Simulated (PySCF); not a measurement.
EPR calculation of C$_{4}$H$_{3}$GeS

The run: EPR calculation of C$_{4}$H$_{3}$GeS, multiplicity 2, SMILES C#C[C]([GeH2])=C=S. Method and program: UKS B3LYP, def2-TZVP-core on Ge, pcH-1 on C H S, non-relativistic, mean-field spin-orbit, GIAO (PySCF 2.14.0).

It belongs to a series of runs on one base structure; here: H removed from Ge.

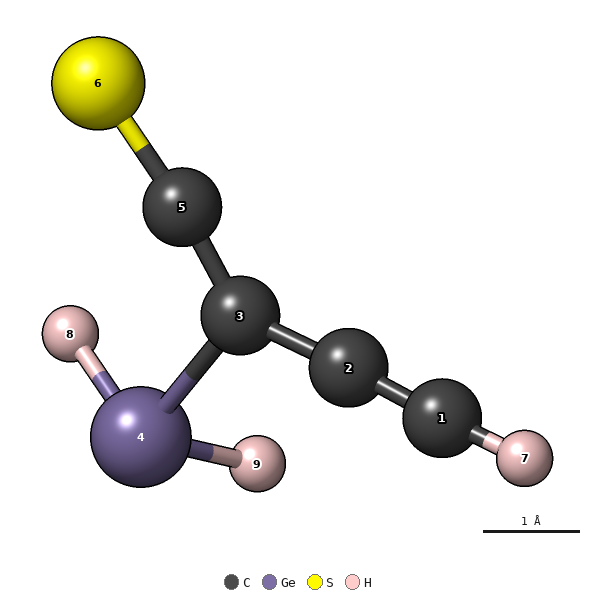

Figure 1. The structure as given in the input (ball-and-stick view, seen at a tilt; atoms are numbered from 1 in the order of the input). Sticks mark near contacts. Bond lengths as drawn: C–C 1.21 to 1.38 Å, C–Ge 2.07 Å, C–H 1.05 Å, C–S 1.56 Å and Ge–H 1.57 to 1.58 Å.

Key numbers:

| quantity | value |
| --- | --- |
| outcome | converged |
| total energy | −2629.339685 hartree |
| ⟨S²⟩ | 0.757 |
| isotropic g | 2.0172 |
| hardware | 1 CPU thread, shared host |
| wall time | 1.9 min |
| peak memory | 1.1 GiB |

Input:
```
{"job": {"kind": "epr", "basis": "pcH-1"}, "charge": 0, "multiplicity": 2}
C      2.446194    -0.292805     0.205634
C      1.301106     0.068825     0.102783
C     -0.035103     0.416097     0.009315
Ge    -1.355595    -0.956465     0.807290
C     -0.651302     1.469032    -0.410917
S     -1.626533     2.587847    -0.904863
H      3.455514    -0.569564     0.273703
H     -2.641343    -0.560205    -0.010655
H     -0.879376    -2.156769    -0.097470
```

The first line tells a small driver script what to run in PySCF; the rest is the geometry in Å.

Launched with:
```bash
OMP_NUM_THREADS=1 python <driver script> task.json out
```

The program's output:
```
UKS, coarse grid
  cycle   1  E = -2629.23794158  |g| = 1.34e+00
  cycle   2  E = -2629.01070502  |g| = 1.03e+00
  cycle   3  E = -2629.19382622  |g| = 5.48e-01
  cycle   4  E = -2629.31991472  |g| = 1.82e-01
  cycle   5  E = -2629.33368545  |g| = 1.01e-01
  cycle   6  E = -2629.33886724  |g| = 3.24e-02
  cycle   7  E = -2629.33955827  |g| = 1.02e-02
  cycle   8  E = -2629.33963299  |g| = 5.89e-03
  cycle   9  E = -2629.33966946  |g| = 2.74e-03
  cycle  10  E = -2629.33967880  |g| = 1.24e-03
  cycle  11  E = -2629.33968115  |g| = 5.13e-04
UKS, final grid
  cycle   1  E = -2629.33968448  |g| = 6.10e-04
  cycle   2  E = -2629.33968393  |g| = 1.18e-03
  cycle   3  E = -2629.33968472  |g| = 1.69e-04
  cycle   4  E = -2629.33968474  |g| = 8.80e-05
  cycle   5  E = -2629.33968475  |g| = 7.05e-05
  cycle   6  E = -2629.33968475  |g| = 2.13e-05
E = -2629.33968475 Eh   <S^2> = 0.7574 (exact 0.7500)
g shifts (ppm)      1          2          3
  rmc          -162       -162       -162
  gc              1         20         12
  oz_so        -676      16383      29444
  total        -833      16242      29298
hyperfine (MHz)  atom isotope    a_iso     a_fc   dipolar eigenvalues
    0   13C       2.60       2.37     -3.13     -2.74      5.87
    1   13C      -8.75      -8.76     -1.90      0.05      1.84
    2   13C      17.17      16.40     -9.91     -8.75     18.66
    3  73Ge    -245.40    -247.46    -47.23     23.01     24.22
    4   13C       1.08       0.84    -11.05     -4.27     15.32
    5   33S       3.66       2.91    -16.98    -14.36     31.34
    6    1H      -2.73      -2.80     -1.84     -0.44      2.29
    7    1H     131.00     130.90     -3.93     -1.09      5.03
    8    1H     168.68     168.59     -4.35     -1.11      5.46
```

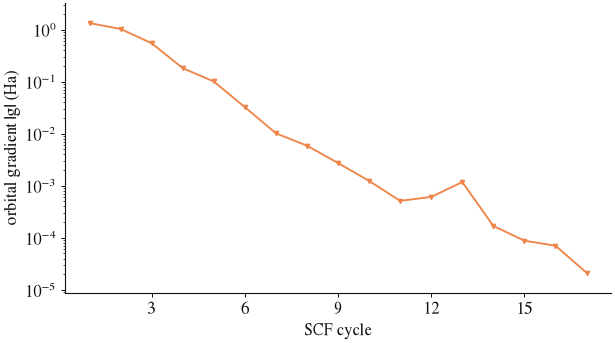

Figure 2. Convergence of the self-consistent field: orbital gradient |g| against the SCF cycle. All cycles printed in the log are drawn one after another.

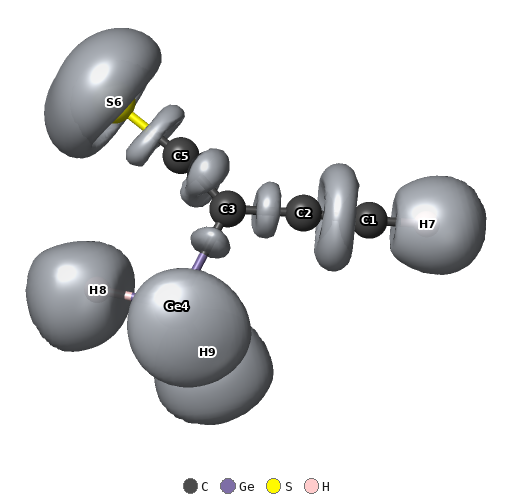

Figure 3. Isosurface of the electron localisation function at 0.8 (grey), seen face on. Core shells and regions of very low density are left out. Along the contacts the grid gives the following. C–C (1.21 Å): the ELF peaks at about 0.85 between the atoms (a multiple bond by its length, whose ELF region spreads away from the axis).

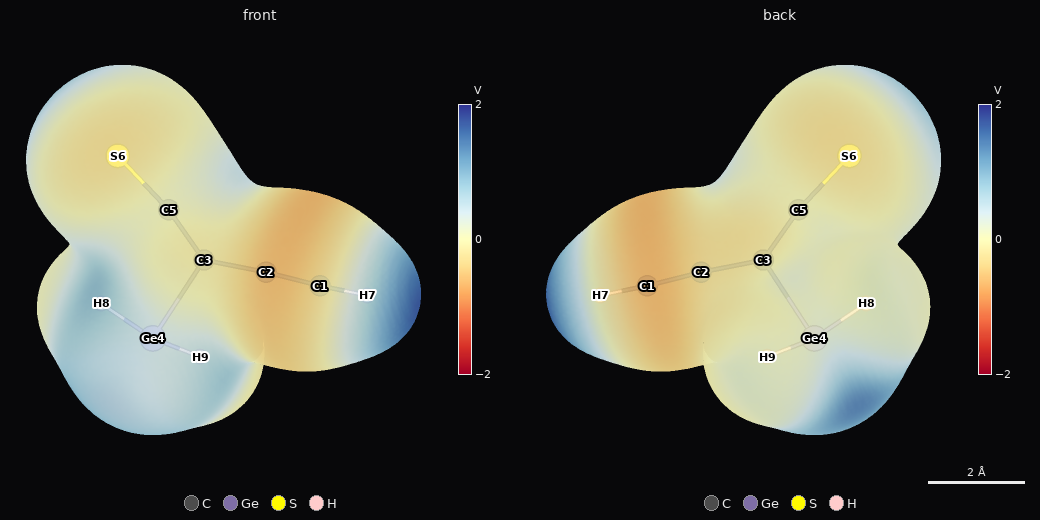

Figure 4. The electrostatic potential painted on the density surface at 0.002 e/bohr³, seen at a tilt and from behind; red is negative and blue positive.

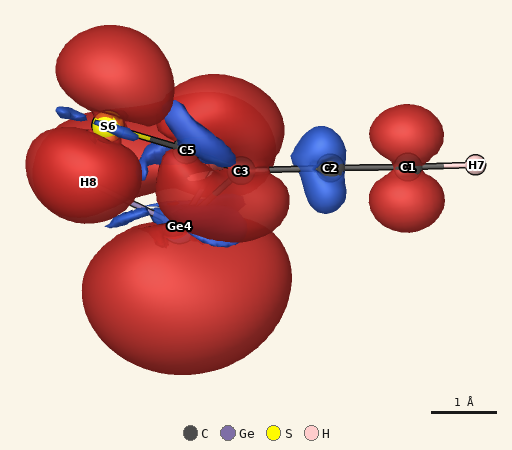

Figure 5. Isosurfaces of the spin density (α minus β) at +0.006 (red) and −0.006 e/Å³ (blue), seen from the side. The unpaired spin (1 electron) lies mostly on Ge4 (about 0.6), S6 (about 0.1), H9 (about 0.1) and C3 (about 0.1), in electrons by Hirshfeld's partition.

Hardware: one thread of Arm Neoverse V1. The machine was shared with other jobs.
